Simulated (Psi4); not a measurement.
**C2H2ClF (fluorochloroethylene) at HF/def2-SVPD**

What is the vertical electron affinity of C2H2ClF (fluorochloroethylene) at HF/def2-SVPD? The job is set up through a Python script.

The results are computed with Psi4 1.11.

2 further runs of the same task are left out: 2 set aside as unsound or not needed.

**1. The structure to begin with**

C2H2ClF: 6 atoms, total charge 0, spin state singlet. SMILES: `C=C(F)Cl`. Geometry: relaxed at PBE0-D4/def2-TZVP.

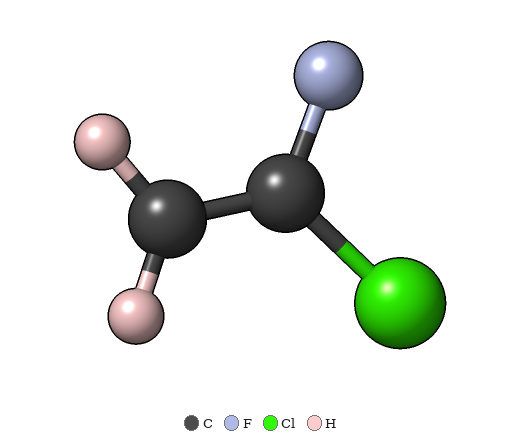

Viewed from a chosen angle; carbon dark grey, fluorine light blue, chlorine green, hydrogen pink.

**2. Energy and gradient at HF/def2-SVPD**

The input, job.py:

```python
import psi4

psi4.set_memory(1600000000)
psi4.set_num_threads(1)
psi4.set_output_file('c2h2clf.out', False)

mol = psi4.geometry("""
C
C 1 1.317699
F 2 1.32429 1 122.72338
Cl 2 1.708925 1 125.48229 3 -179.99655
H 1 1.081379 2 119.47339 3 -0.00193
H 1 1.078604 5 120.07275 2 179.99898
symmetry c1
""")

options = {'basis': 'def2-SVPD', 'puream': True, 'e_convergence': 1e-09, 'd_convergence': 1e-08, 'scf_type': 'pk'}
psi4.set_options(options)

E = psi4.gradient("scf")
print('gradient / Eh bohr^-1')
print(E.np.round(6))
for k, v in sorted(psi4.core.scalar_variables().items()):
    print(f'{k:45s} {v:18.10f}')
```

Command:

```bash
$ python job.py
```

c2h2clf.out:

```text
[...]
  Running in c1 symmetry.
[...]
  Nuclear repulsion =  150.150086920095958
[...]
  Multiplicity = 1
[...]
  Nalpha       = 20
  Nbeta        = 20
[...]
    Number of basis functions: 106
[...]
   @RHF iter   1:  -635.43729180540697   -3.04141e-01   3.90612e-03 ADIIS/DIIS
[...]
   @RHF iter  12:  -635.53077427305425   -1.09139e-11   5.77116e-09 DIIS
[...]
    Orbital Energies [Eh]
    ---------------------
    Doubly Occupied:
       1A   -104.836883     2A    -26.341138     3A    -11.401883
       4A    -11.260394     5A    -10.596365     6A     -8.071707
       7A     -8.067974     8A     -8.067973     9A     -1.645324
      10A     -1.179605    11A     -1.036896    12A     -0.844094
      13A     -0.745172    14A     -0.731923    15A     -0.711047
      16A     -0.613086    17A     -0.578237    18A     -0.524270
      19A     -0.486396    20A     -0.385492
[...]
  @RHF Final Energy:  -635.53077427305425
   => Energetics <=
    Nuclear Repulsion Energy =            150.1500869200959585
    One-Electron Energy =               -1175.1100059613386293
    Two-Electron Energy =                 389.4291447681885643
    Total Energy =                       -635.5307742730542486
[...]
 Multipole Moments:
 ------------------------------------------------------------------------------------
     Multipole            Electronic (a.u.)      Nuclear  (a.u.)        Total (a.u.)
 ------------------------------------------------------------------------------------
 L = 1.  Multiply by 2.5417464519 to convert [e a0] to [Debye]
 Dipole X            :         -0.0000853            0.0000932            0.0000080
 Dipole Y            :          0.3625900           -0.2393426            0.1232474
 Dipole Z            :          4.4407385           -5.0710958           -0.6303573
 Magnitude           :                                                    0.6422930
[...]
  -Total Gradient:
     Atom            X                  Y                   Z
    ------   -----------------  -----------------  -----------------
       1       -0.000002879374     0.001675177743    -0.008247287279
       2        0.000005824711     0.013683659710     0.006086539478
       3       -0.000001949350    -0.011212303799     0.007470537392
       4       -0.000001380865    -0.003938779206    -0.003871940319
       5        0.000000180255    -0.001342349913    -0.000681103498
       6        0.000000204622     0.001134595458    -0.000756745773
[...]
```

The script printed:

```text
gradient / Eh bohr^-1
[[-3.0000e-06  1.6750e-03 -8.2470e-03]
 [ 6.0000e-06  1.3684e-02  6.0870e-03]
 [-2.0000e-06 -1.1212e-02  7.4710e-03]
 [-1.0000e-06 -3.9390e-03 -3.8720e-03]
 [ 0.0000e+00 -1.3420e-03 -6.8100e-04]
 [ 0.0000e+00  1.1350e-03 -7.5700e-04]]
CURRENT ENERGY                                   -635.5307742731
CURRENT REFERENCE ENERGY                         -635.5307742731
DD SOLVATION ENERGY                                 0.0000000000
HF KINETIC ENERGY                                 634.7515935711
HF POTENTIAL ENERGY                             -1270.2823678442
HF TOTAL ENERGY                                  -635.5307742731
HF VIRIAL RATIO                                     2.0012275364
NUCLEAR REPULSION ENERGY                          150.1500869201
ONE-ELECTRON ENERGY                             -1175.1100059613
PCM POLARIZATION ENERGY                             0.0000000000
PE ENERGY                                           0.0000000000
SCF ITERATION ENERGY                             -635.5307742731
SCF ITERATIONS                                     12.0000000000
SCF TOTAL ENERGY                                 -635.5307742731
TWO-ELECTRON ENERGY                               389.4291447682
```

It took 7.8 s on 1 thread of AMD EPYC 7R43 (Zen 3), shared host; peak memory 0.42 GiB.

**3. The doublet anion at the same level**

The input, c2h2clf.py:

```python
import psi4

psi4.set_memory(1600000000)
psi4.set_num_threads(1)
psi4.core.set_output_file('c2h2clf.out', False)

molecule = psi4.geometry("""
-1 2
C     -0.311700     0.672400     0.122900
C      0.305000    -0.469200    -0.106800
F      1.613300    -0.550900    -0.295000
Cl    -0.446400    -2.001200    -0.200600
H      0.261700     1.588400     0.162100
H     -1.379800     0.696600     0.271100
symmetry c1
no_reorient
no_com
""")

psi4.set_options({
    'basis': 'def2-SVPD',
    'reference': 'uhf',
    'puream': True,
    'e_convergence': 1e-09,
    'd_convergence': 1e-08,
    'scf_type': 'pk',
    'maxiter': 200,
})

e_tot, wfn = psi4.gradient("hf", molecule=molecule, return_wfn=True)
psi4.oeprop(wfn, "WIBERG_LOWDIN_INDICES", "LOWDIN_CHARGES", "MAYER_INDICES", title="HF")
print('gradient / Eh bohr^-1')
print(e_tot.np.round(6))
print(f'energy = {wfn.energy():.10f} Eh')
```

Command:

```bash
$ python c2h2clf.py
```

c2h2clf.out:

```text
[...]
  Running in c1 symmetry.
[...]
  Nuclear repulsion =  150.150093406506898
[...]
  Multiplicity = 2
[...]
  Nalpha       = 21
  Nbeta        = 20
[...]
    Number of basis functions: 106
[...]
   @UHF iter   1:  -635.30331699254123   -1.70166e-01   4.45105e-03 DIIS/ADIIS
[...]
   @UHF iter  17:  -635.43850333783985   -6.70752e-12   7.41591e-09 DIIS
[...]
   @S^2 Observed:                7.664648044E-01
[...]
    Orbital Energies [Eh]
    ---------------------
    Alpha Occupied:
       1A   -104.624366     2A    -26.108302     3A    -11.096538
       4A    -10.978204     5A    -10.382546     6A     -7.856822
       7A     -7.855224     8A     -7.854901     9A     -1.413397
      10A     -0.954255    11A     -0.783126    12A     -0.615255
      13A     -0.523177    14A     -0.515209    15A     -0.466909
      16A     -0.359944    17A     -0.337603    18A     -0.327151
      19A     -0.274339    20A     -0.190815    21A      0.054734
    Alpha Virtual:
      22A      0.236277    23A      0.261138    24A      0.266491
      25A      0.296046    26A      0.306206    27A      0.329443
[...]
  @UHF Final Energy:  -635.43850333783985
   => Energetics <=
    Nuclear Repulsion Energy =            150.1500934065068975
    One-Electron Energy =               -1184.4362461677928877
    Two-Electron Energy =                 398.8476494234462280
    Total Energy =                       -635.4385033378398475
  UHF NO Occupations:
  HONO-2 :   19  A 1.9978335
  HONO-1 :   20  A 1.9954295
[...]
 Multipole Moments:
 ------------------------------------------------------------------------------------
     Multipole            Electronic (a.u.)      Nuclear  (a.u.)        Total (a.u.)
 ------------------------------------------------------------------------------------
 L = 1.  Multiply by 2.5417464519 to convert [e a0] to [Debye]
 Dipole X            :        -10.9103650           10.9086330           -0.0017320
 Dipole Y            :         67.7739390          -67.0367115            0.7372275
 Dipole Z            :         10.5652151          -10.4603900            0.1048251
 Magnitude           :                                                    0.7446446
[...]
  -Total Gradient:
     Atom            X                  Y                   Z
    ------   -----------------  -----------------  -----------------
       1        0.049072121276    -0.092108482958    -0.018432718839
       2       -0.023460722002     0.077065368802     0.013018369192
       3       -0.034650833599     0.002492544131     0.005032433820
       4        0.006927308465     0.016824407254     0.001215245342
       5        0.002335108750    -0.001120420859    -0.000460085683
       6       -0.000222982887    -0.003153416367    -0.000373243831
[...]
```

On the terminal:

```text
gradient / Eh bohr^-1
[[ 0.049072 -0.092108 -0.018433]
 [-0.023461  0.077065  0.013018]
 [-0.034651  0.002493  0.005032]
 [ 0.006927  0.016824  0.001215]
 [ 0.002335 -0.00112  -0.00046 ]
 [-0.000223 -0.003153 -0.000373]]
energy = -635.4385033378 Eh
```

It took 8.4 s on 1 thread of AMD EPYC 7R43 (Zen 3), shared host; peak memory 0.42 GiB.

**4. Outcome**

Level: HF/def2-SVPD.

| quantity | value |
| --- | --- |
| singlet C2H2ClF: total energy | -635.53077 Eh |
| singlet C2H2ClF: dipole moment | 1.63 D |
| singlet C2H2ClF: HOMO energy | -10.49 eV |
| singlet C2H2ClF: LUMO energy | 2.64 eV |
| singlet C2H2ClF: HOMO–LUMO gap | 13.13 eV |
| singlet C2H2ClF: largest force on an atom | 0.770 eV/Å |
| doublet anion: total energy | -635.43850 Eh |
| doublet anion: HOMO energy (highest over α and β) | 1.49 eV |
| doublet anion: LUMO energy (lowest over α and β) | 6.43 eV |
| doublet anion: ⟨S²⟩ | 0.766 |
| doublet anion: largest force on an atom | 5.450 eV/Å |
| vertical electron affinity (to the doublet anion) | -2.511 eV |

In words: The anion lies 2.51 eV (242 kJ/mol) above the neutral: the electron isn't bound at this level, and such a value depends on the basis. Hartree–Fock misses the correlation that binds many anions. The largest force (singlet C2H2ClF) is 0.77 eV/Å: the shape isn't a stationary point for this species at this level. The HOMO (doublet anion) lies at positive energy, 1.49 eV: the electron is unbound at this level or held by a compact basis; values depend on the basis.
